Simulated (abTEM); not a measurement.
# KNiF₃ seen along [001] in a scanning transmission electron microscope

KNiF₃, cubic, space group Pm3̄m (No. 221), with a = 4.077 Å. Multislice simulation (abTEM) with 200 keV electrons focused to a probe of 21 mrad half-angle, through 16 Å of crystal along [001], averaged over 2 snapshots of vibrating atoms. The potential is that of free atoms plus the change by bonding from a PBE density from GPAW (a 550 eV cutoff and 5 × 5 × 5 k-points). The annular bright-field detector collects from 10 to 21 mrad.

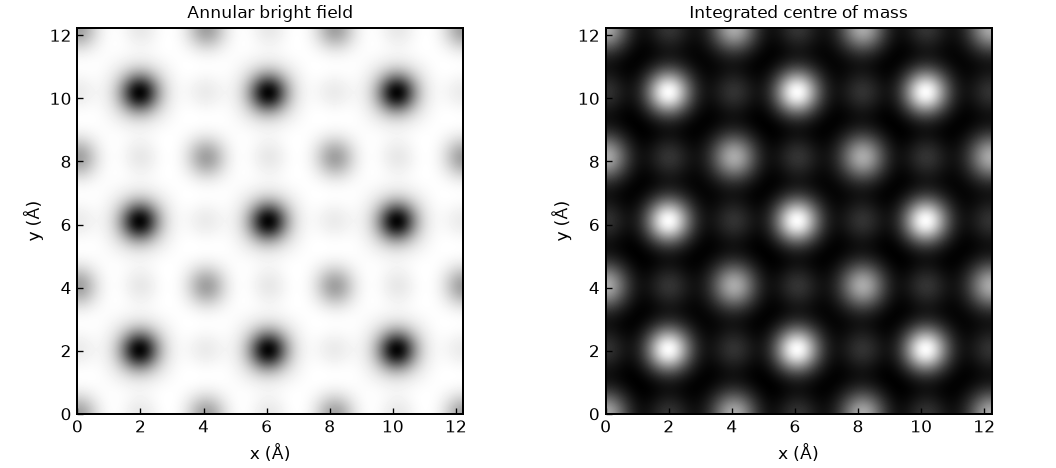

In the annular bright field atoms are dark: the Ni/F column lies about 18 % under the open gap and K about 7 %. F hardly shows in this way. The integrated centre-of-mass signal is built from the deflection of the beam and is bright on the atoms; here the Ni/F column is the brightest and F the faintest of the columns. In the length of one repeat the Ni/F column holds two atoms and the K column one.

Run time: 7.8 s on 1 thread of Arm Neoverse V2, shared host (abTEM, STEM image, KNiF3).
